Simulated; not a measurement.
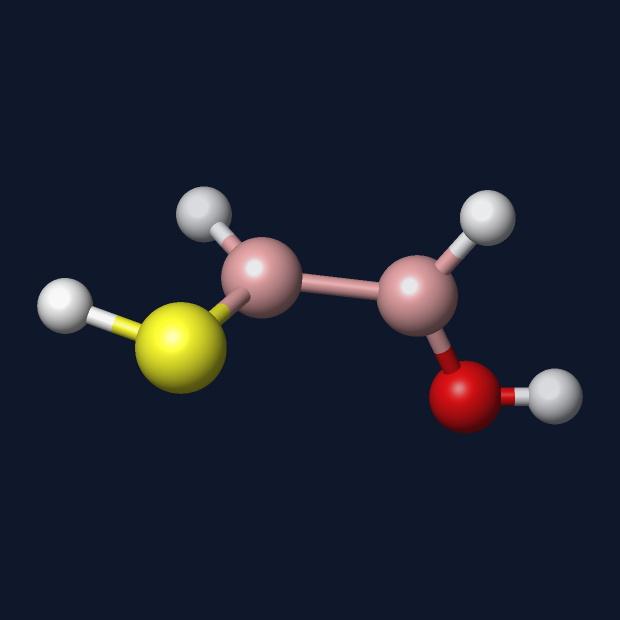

Ball-and-stick drawing of a structure. Every bond is drawn as one stick, whatever its order. Colours: oxygen red, boron pink, sulfur yellow, hydrogen white.

Count the atoms of each element.

Answer. B2H4OS, 8 atoms: 2 boron, 4 hydrogen, 1 oxygen and 1 sulfur.

Which point group does it belong to?

Answer. C1.

The parts below concern this one geometry. Atoms keep their numbers from picture to picture. The geometry was computed by an optimisation with PBE0-D4/def2-TZVP.

Vibrations

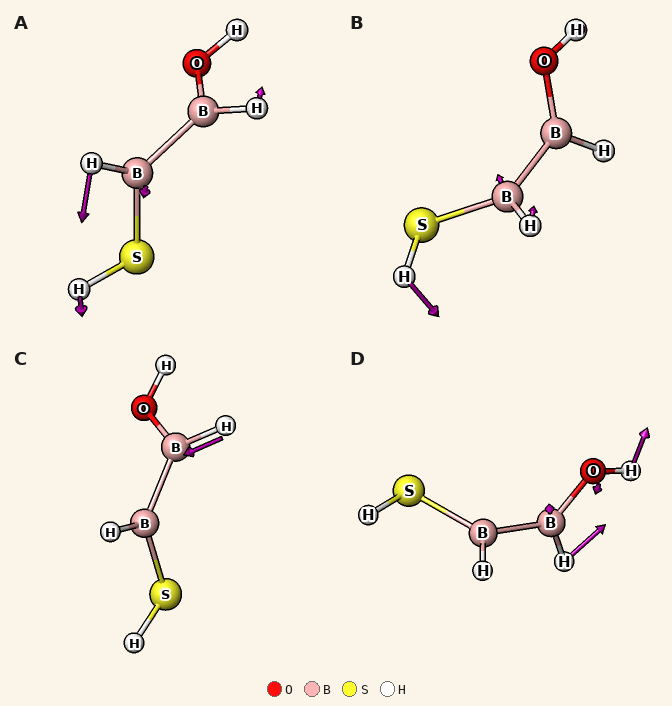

4 normal modes of one molecule or complex, as arrows. Harmonic vibrations computed with RKS PBE0-D4/def2-TZVP at a stationary point of the same level.

Match the panels to the wavenumbers 519 cm⁻¹, 866 cm⁻¹, 1190 cm⁻¹, 2513 cm⁻¹.

Answer. A: 866 cm⁻¹
B: 519 cm⁻¹
C: 2513 cm⁻¹, B–H stretching
D: 1190 cm⁻¹

Dipole moment

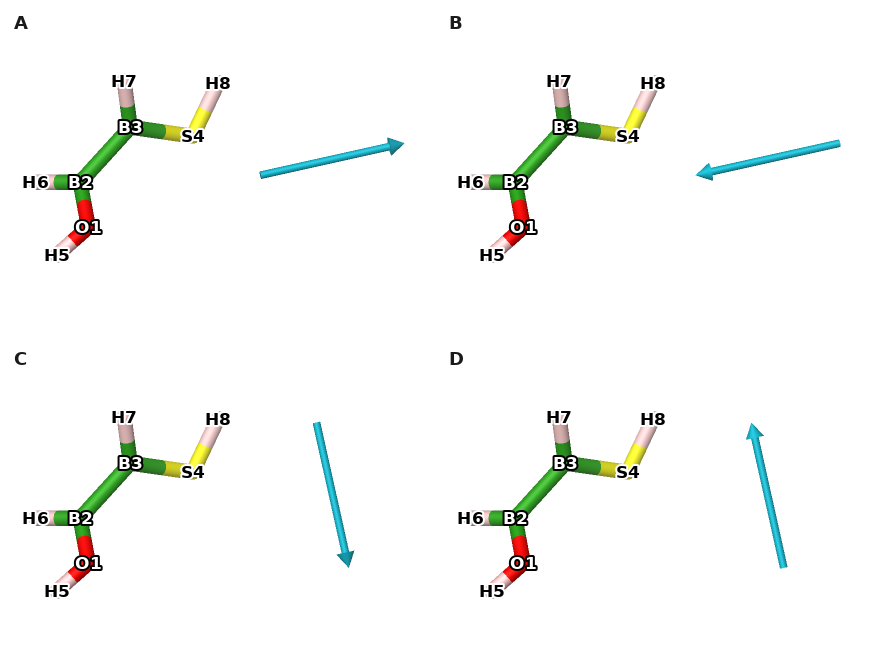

The same molecule four times, each with an arrow. Properties computed with RKS r2SCAN-D4/def2-TZVPP.

Which arrow points along the dipole moment, from the negative to the positive end?

Answer. B. The dipole moment is 0.82 D; it points from the side of H8 to the side of H5, H6 (the outermost atoms at the two ends).

Charges

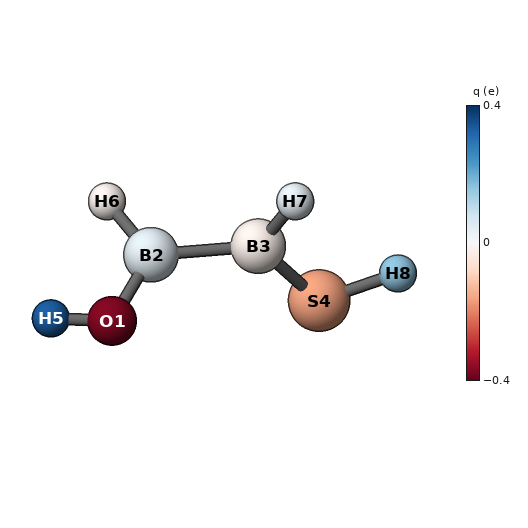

Atoms are coloured by their Mulliken charges. Properties computed with RKS PBE0-D4/def2-TZVP.

List the Mulliken charges.

```json
{"atom": "O1", "value (e)": "−0.37"}
{"atom": "B2", "value (e)": "0.04"}
{"atom": "B3", "value (e)": "−0.02"}
{"atom": "S4", "value (e)": "−0.16"}
{"atom": "H5", "value (e)": "0.33"}
{"atom": "H6", "value (e)": "−0.02"}
{"atom": "H7", "value (e)": "0.04"}
{"atom": "H8", "value (e)": "0.16"}
```

Mulliken values depend strongly on the basis set and can even reverse the polarity of a bond.

Wall-clock times with 8 atoms in the input: r2SCAN-D4/def2-TZVPP single point, 3.9 s; PBE0-D4/def2-TZVP relaxation, 20 s; PBE0-D4/def2-TZVP vibrational analysis, 73 s. They ran on 2 threads of Arm Neoverse V2. Launch command: `dft run in.yaml --threads 2 --pin off --events-out ev --progress --plain --max-ram 4352MiB`. This isn't a like-for-like benchmark. The hosts were shared, so the times are rough. The program was a development build.
